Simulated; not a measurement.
**ZnO: response to strain**

ZnO is deformed so: z strained by +3 % at fixed volume. What stress and forces result, by LAPW, PAW and all-electron datasets made for the crystal?

Computed with an electronic-structure code (DFT PBE, scalar-relativistic, unless a step's input says otherwise).

1 further run of the same task is left out (set aside as unsound or not needed).

## (1) Starting point

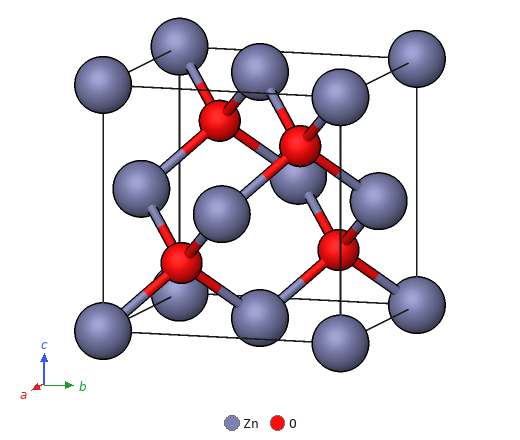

The starting structure, seen slightly off an axis (zinc blue, oxygen red). Atoms on the faces are drawn again on the opposite ones. The cell drawn here is the conventional one.

Structure file:

```
Zn O
1.0
     0.00000    2.30901    2.30901
     2.30901    0.00000    2.30901
     2.30901    2.30901    0.00000
Zn O
1 1
Cartesian
  0.0000 0.0000 0.0000
  1.1545 1.1545 1.1545
```

Atoms are numbered in the order of the input: Zn1, O2.

## (2) The deformed structure

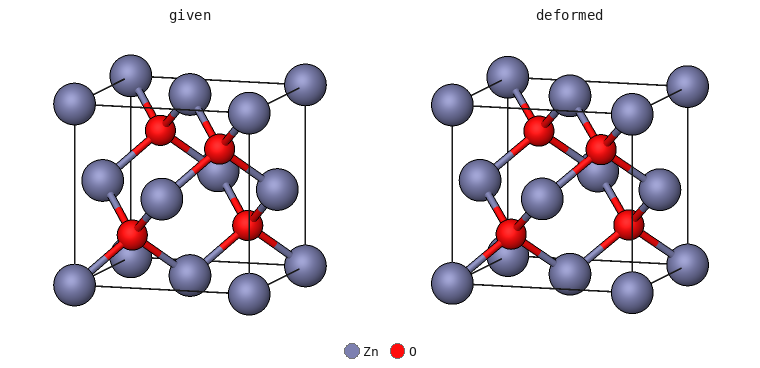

Given and deformed, at one scale.

Space group F-43m before, I-4m2 after.

## (3) Full-potential LAPW

input.yaml

```yaml
crystal:
  lattice:
    - [0.0, 2.2751367276, 2.3782819422]
    - [2.2751367276, 0.0, 2.3782819422]
    - [2.2751367276, 2.2751367276, 0.0]
  atoms:
    - { symbol: Zn, position: [0.0, 0.0, 0.0] }
    - { symbol: O, position: [0.25, 0.25, 0.25] }
kpoints:
  mp_grid: { grid: [13, 13, 13] }
scf:
  occupations: { method: fermi_dirac, width: 0.03 }
hamiltonian:
  xc: pbe
  pseudopotentials: { kind: all_electron, lapw: { basis_error: 0.00025 } }
output:
  forces: true
  stress: true
  eigenvalues: true
```

Log, shortened:

```text
LAPW: plane waves up to 11.256 Å⁻¹, error target 2.5e-4 eV per atom; small_component_spin mean_spin; O in spheres of 0.902 Å, 8 of its electrons in bands, Dirac shells []; Zn in spheres of 1.098 Å, 20 of its electrons in bands, Dirac shells []
[...]
Pseudopotentials: kind: all_electron
Pseudopotential: Zn, LAPW, valence charge 20, Koelling and Harmon's equation, gaussian nucleus
Pseudopotential: O, LAPW, valence charge 8, Koelling and Harmon's equation, gaussian nucleus
Functional definition: PBE
[...]
Crystal: 2 atoms, lattice volume = 24.621 Å³
Basis set: ecut = 482.7559641779883 eV, 577 PW (Γ), exchange–correlation at level 2
Bands: 18, of which v1, the nominal top of the filled ones, is band 14 counted from 1 (13 counted from 0)
Symmetry: 8 space group operations
Space group: I-4m2 (ITA 119), of the structure as read, at distance tolerance 2.9e-5 Å
k-points: 196 of 2197 (time reversal used)
[...]
SCF iter   1: F=—  HF=-50923.385962 eV  |F-HF|=—  |Δ(HF+E_count)|=         —  Δρ=1.09e-1  dr2=3.67e0  ethr=1.31e-2  ⟨swp⟩=2.0  Hψ=22322  notcnv=0
[...]
the basis was enlarged: its passes take 518.8 KiB over the memory plan, 1 of 1 planned eigensolver slots
[...]
SCF iter   8: F=-50921.767642 eV  HF=-50921.767642 eV  |F-HF|=2.02e-9  |Δ(HF+E_count)|=   5.61e-7  Δρ=7.84e-6  dr2=1.99e-8  ethr=7.57e-9  ⟨swp⟩=2.6  Hψ=9914  notcnv=0
[...]
SCF converged after 8 iterations
Free energy (F): -50921.767642 eV
[...]
E sigma→0 (E₀):  -50921.767642 eV
Entropy (-TS):   -0.000000 eV (-0.000 meV/atom)
Fermi energy:    8.870915 eV
[...]
--- Forces (eV/Å), atoms counted from 1 ---
  atom   1  Zn    -0.00000000    -0.00000000     0.00000000
  atom   2  O      0.00000000     0.00000000     0.00000000
[...]
--- Stress (GPa, compression-positive) ---
        0.484622       0.000000       0.000000
        0.000000       0.484622       0.000000
        0.000000       0.000000      -1.557527
  P = ⅓ Tr σ = -0.1961 GPa (-1.961 kbar)
--- Band table (eV; the first three rows and the last of 196) ---
  k-point 0: bands = ["-496.3342", "-114.9183", "-69.1123", "-69.1123", "-69.0919", "-9.2812", "2.8545", "2.9267", "2.9267", "4.0600", "4.0925", "8.4106", "8.5389", "8.5389", "9.1533", "21.7436", "21.7436", "21.8241"]
[...]
```

It took 40 s on 1 thread, shared host.

Read from it: pressure -0.20 GPa; gap on the k mesh 0.61 eV (an odd mesh misses the zone boundary).

## (4) PAW on the default files

Edit input.yaml of step 3 so:

```diff
@@ -14,3 +14,3 @@
   xc: pbe
-  pseudopotentials: { kind: all_electron, lapw: { basis_error: 0.00025 } }
+  pseudopotentials: { kind: paw }
 output:
@@ -19 +19,2 @@
   eigenvalues: true
+  efg: { contact_densities: true }
```

Log, shortened:

```text
[...]
Pseudopotentials: kind: paw
Pseudopotential: Zn, paw, valence charge 12, recommended cutoff 420 eV (normal)
Pseudopotential: O, paw, valence charge 6, recommended cutoff 420 eV (normal)
Functional definition: PBE
[...]
Crystal: 2 atoms, lattice volume = 24.621 Å³
Basis set: ecut = 420 eV, 491 PW (Γ), exchange–correlation on 48×48×48 points (8 copies of the dense FFT grid, shifted against one another)
Bands: 13, of which v1, the nominal top of the filled ones, is band 9 counted from 1 (8 counted from 0)
Symmetry: 8 space group operations
Space group: I-4m2 (ITA 119), of the structure as read, at distance tolerance 2.9e-5 Å
k-points: 196 of 2197 (time reversal used)
[...]
SCF iter   1: F=—  HF=-3886.827018 eV  |F-HF|=—  |Δ(HF+E_count)|=         —  Δρ=6.10e-4  dr2=2.87e-5  ethr=1.77e-3  ⟨swp⟩=5.3  Hψ=13789  notcnv=0
[...]
Fermi energy:    7.083630 eV
[...]
--- Forces (eV/Å), atoms counted from 1 ---
  atom   1  Zn     0.00000000     0.00000000     0.00000000
  atom   2  O      0.00000000     0.00000000     0.00000000
[...]
--- Stress (GPa, compression-positive) ---
        0.567836       0.000000       0.000000
       -0.000000       0.567836       0.000000
       -0.000000       0.000000      -1.471404
  P = ⅓ Tr σ = -0.1119 GPa (-1.119 kbar)
--- PAW observables at the nuclei: V_zz in 10²¹ V/m², potentials from the cell's mean, atoms counted from 1 ---
  atom   1  Zn V_zz =    -0.972211   η = 0.0000   by run symmetry: allowed
            electrostatic potential = -3944.379427 V   contact ρ = 166591.330451 e/Å³
  atom   2  O  V_zz =    +0.702045   η = 0.0000   by run symmetry: allowed
            electrostatic potential = -623.336035 V   contact ρ = 2157.182394 e/Å³
--- Band table (eV; the first three rows and the last of 196) ---
  k-point 0: bands = ["-11.0740", "1.0790", "1.1527", "1.1527", "2.2949", "2.3253", "6.6294", "6.7590", "6.7590", "7.3589", "19.9580", "19.9580", "20.0393"]
[...]
```

Wall time 3.7 s (1 thread, shared host).

Result: pressure -0.11 GPa; gap on the k mesh 0.60 eV (an odd mesh misses the zone boundary); Vzz Zn1 -0.97 (η = 0.00), O2 0.70 (η = 0.00) (10²¹ V/m²).

## (5) Datasets made for this crystal

Edit input.yaml of step 4 so:

```diff
@@ -14,3 +14,3 @@
   xc: pbe
-  pseudopotentials: { kind: paw }
+  pseudopotentials: { kind: all_electron, datasets: crystal }
 output:
```

Log, shortened:

```text
[...]
Pseudopotentials: kind: all_electron
Pseudopotential: Zn, paw, valence charge 20, recommended cutoff 440 eV (normal), Koelling and Harmon's equation, gaussian nucleus
Pseudopotential: O, paw, valence charge 6, recommended cutoff 440 eV (normal), Koelling and Harmon's equation, gaussian nucleus
Functional definition: PBE
[...]
Crystal: 2 atoms, lattice volume = 24.621 Å³
Basis set: ecut = 440 eV, 533 PW (Γ), exchange–correlation on 48×48×48 points (8 copies of the dense FFT grid, shifted against one another)
Bands: 13, of which v1, the nominal top of the filled ones, is band 9 counted from 1 (8 counted from 0)
Symmetry: 8 space group operations
Space group: I-4m2 (ITA 119), of the structure as read, at distance tolerance 2.9e-5 Å
k-points: 196 of 2197 (time reversal used)
[...]
--- Forces (eV/Å), atoms counted from 1 ---
  atom   1  Zn     0.00000000     0.00000000     0.00000000
  atom   2  O      0.00000000     0.00000000     0.00000000
[...]
--- Stress (GPa, compression-positive) ---
        0.483661       0.000000       0.000000
        0.000000       0.483661       0.000000
        0.000000       0.000000      -1.558592
  P = ⅓ Tr σ = -0.1971 GPa (-1.971 kbar)
  It holds what live shells' own plane waves past their cutoff add
--- PAW observables at the nuclei: V_zz in 10²¹ V/m², potentials from the cell's mean, atoms counted from 1 ---
  atom   1  Zn V_zz =    -0.983939   η = 0.0000   by run symmetry: allowed
            electrostatic potential = -3944.128219 V   contact ρ = 166662.606743 e/Å³
  atom   2  O  V_zz =    +0.695672   η = 0.0000   by run symmetry: allowed
            electrostatic potential = -623.393642 V   contact ρ = 2157.693948 e/Å³
--- Band table (eV; the first three rows and the last of 196) ---
  k-point 0: bands = ["-9.2810", "2.8545", "2.9268", "2.9268", "4.0600", "4.0926", "8.4107", "8.5390", "8.5390", "9.1534", "21.7436"]
[...]
```

It took 17 s on 1 thread, shared host.

Read from it: pressure -0.20 GPa; gap on the k mesh 0.61 eV (an odd mesh misses the zone boundary); Vzz Zn1 -0.98 (η = 0.00), O2 0.70 (η = 0.00) (10²¹ V/m²).

## (6) Side by side

Stress (GPa, compression positive):

| method | xx | yy | zz | yz | xz | xy |
| --- | --- | --- | --- | --- | --- | --- |
| LAPW | 0.48 | 0.48 | -1.56 | 0.00 | 0.00 | 0.00 |
| PAW | 0.57 | 0.57 | -1.47 | 0.00 | 0.00 | 0.00 |
| crystal datasets | 0.48 | 0.48 | -1.56 | 0.00 | 0.00 | 0.00 |

| method | pressure (GPa) | gap on the k mesh (eV) | Vzz Zn1 (10²¹ V/m²) | Vzz O2 (10²¹ V/m²) | SCF cycles, all passes | time |
| --- | --- | --- | --- | --- | --- | --- |
| LAPW | -0.20 | 0.61 | – | – | 8 | 40 s |
| PAW | -0.11 | 0.60 | -0.97 | 0.70 | 6 | 3.7 s |
| crystal datasets | -0.20 | 0.61 | -0.98 | 0.70 | 9 | 17 s |

## (7) Results

| quantity | value |
| --- | --- |
| pressure | LAPW -0.20, PAW -0.11, crystal datasets -0.20 GPa |
| largest shear or deviatoric stress (LAPW) | 1.36 GPa |

The largest part of the stress beyond the pressure is 1.36 GPa in size, in the zz component; the atoms are carried along and not relaxed. No run of the undeformed cell stands beside it, so the pressure holds what the given cell had before the change. PAW: stress within 0.09 GPa of LAPW. Crystal datasets: stress within 0.01 GPa of LAPW.
